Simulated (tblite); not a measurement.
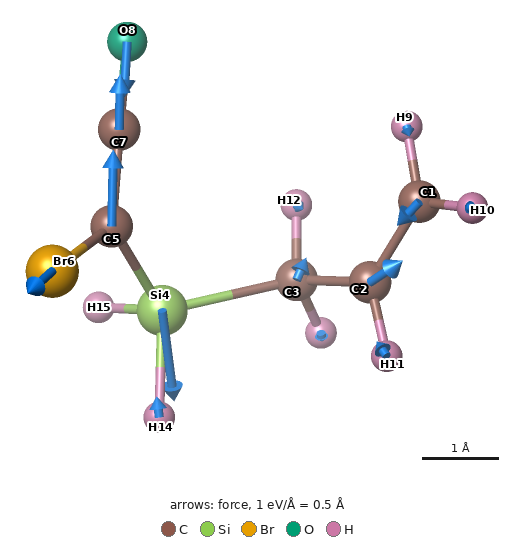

Starting geometry of C5H7BrOSi with the computed forces as blue arrows. The picture is a ball-and-stick view, seen at a tilt.

The calculation used GFN2-xTB geometry optimisation, gas phase (tblite). 

Is this structure relaxed? If not, where do the atoms go?

Answer. It isn't relaxed: the largest force vector, on the Si atom, is 2.82 eV/Å. The final displacements have little in common with the starting forces (cosine between the two patterns 0.03). The atom that moves furthest after the best rigid fit is the Br atom (1.13 Å). By element the largest moves are Br 1.13 Å, O 0.95 Å, H 0.51 Å, C 0.46 Å, Si 0.21 Å. Some distances before and after: C–Si 1.808 → 1.893 Å, Br–C 1.838 → 1.915 Å, H–Si 1.498 → 1.465 Å, C–Si 1.884 → 1.905 Å. Bond angles that change, for instance: Si–C–Br 123.0° → 115.0°, Si–C–C 118.9° → 125.0°, C–C–O 179.2° → 174.5°. Among other motions, groups turn about C–Si by about 45°. After 127 geometry steps the energy has fallen by 7.21 kcal/mol. Cost: 1 s on 1 thread of Arm Neoverse V1, on a shared host.
